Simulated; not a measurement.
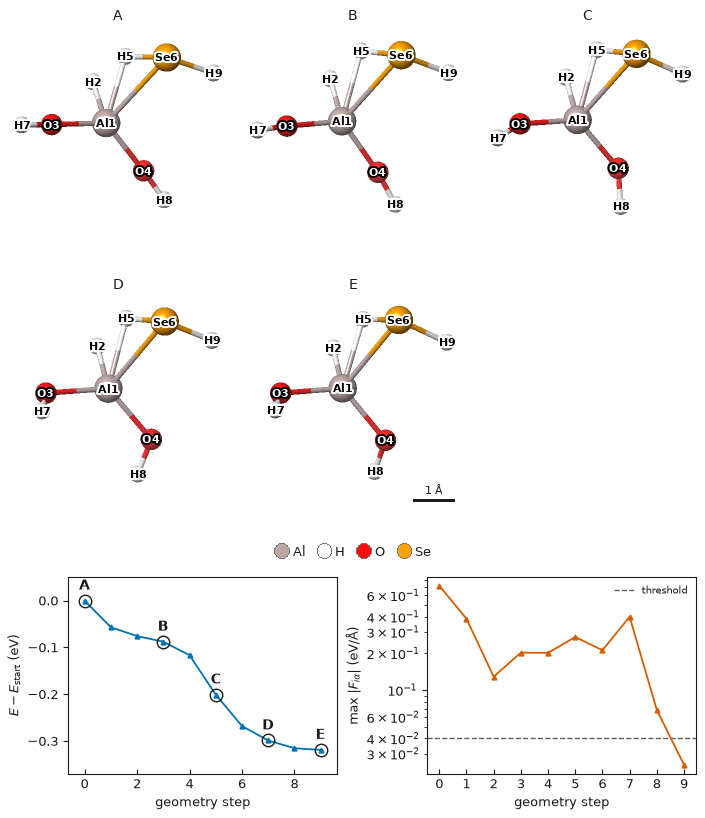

Frames of a constrained relaxation of AlH$_{5}$SeO$_{2}$, marked on the history of the run. Style: ball-and-stick. Shown at a tilt.

The reaction that was planned forms Al1–Se6, H2–H5 and breaks Al1–H2, H5–Se6 (atoms numbered from 1 in input order).

These are results of an electronic-structure code, RKS PBE0-D4/def2-SVP, not measurements.

The input:
```yaml
crystal:
  periodic: [false, false, false]
  atoms:
    - {symbol: Al, position_ang: [-0.261600, 0.043800, -0.360300]}
    - {symbol: H, position_ang: [0.715100, -1.152400, -0.939900]}
    - {symbol: O, position_ang: [-0.248700, 1.226200, -1.494200]}
    - {symbol: O, position_ang: [-1.483800, -0.723400, 0.418600]}
    - {symbol: H, position_ang: [1.364200, -0.602500, 0.005500]}
    - {symbol: Se, position_ang: [1.391800, 0.685100, 1.327600]}
    - {symbol: H, position_ang: [-0.222100, 1.942200, -2.107700]}
    - {symbol: H, position_ang: [-2.219500, -1.128600, 0.848000]}
    - {symbol: H, position_ang: [0.964700, -0.290200, 2.302300]}
basis:
  gaussian: {orbitals: def2-SVP}
hamiltonian: {xc: pbe0, dispersion: d4}
relax: {f_tol: 0.04, max_steps: 150, escape_saddle: false, constraints: [{distance: [0, 5]}, {distance: [1, 4]}, {distance: [0, 1]}, {distance: [4, 5]}]}
```

Run as
```bash
dft run in.yaml --threads 4 --pin off --events-out ev --progress --plain --max-ram 9574MiB
```

Q: Describe the path.

A: The largest moves after the best rigid fit, 0.62 Å, are those of H7 and H8. Largest moves by element: H 0.62 Å, O 0.29 Å, Se 0.18 Å, Al 0.11 Å. Near-neighbour distances that change, for instance: Al1–O3 1.638 → 1.710 Å, Al1–H5 1.787 → 1.858 Å, Se6–H9 1.443 → 1.472 Å, O3–H7 0.943 → 0.959 Å. Bond angles that change, for instance: Al1–O3–H7 176.6° → 122.7°, H2–Al1–O4 105.6° → 112.2°, O3–Al1–O4 132.2° → 126.7°. After 9 geometry steps the energy has fallen by 0.319 eV. Largest force component left free by the constraints: 0.72 eV/Å at the start, 0.024 eV/Å at the end. Cost: 15 s on 4 threads of Arm Neoverse V2, with other jobs on the host. From step 0 to 3: H8 moves most (0.16 Å), energy −0.088 eV. From step 3 to 5: H8 moves most (0.29 Å), energy −0.113 eV. From step 5 to 7: H7 moves most (0.37 Å), energy −0.098 eV. From step 7 to 9: H8 moves most (0.17 Å), energy −0.020 eV.

```csv
step,"E − E(0), eV","largest force component, eV/Å"
0,0.0000,0.7219
1,-0.0567,0.3862
2,-0.0757,0.1290
3,-0.0877,0.2033
4,-0.1166,0.2024
5,-0.2008,0.2733
6,-0.2679,0.2127
7,-0.2987,0.4006
8,-0.3153,0.0686
9,-0.3190,0.0243
```
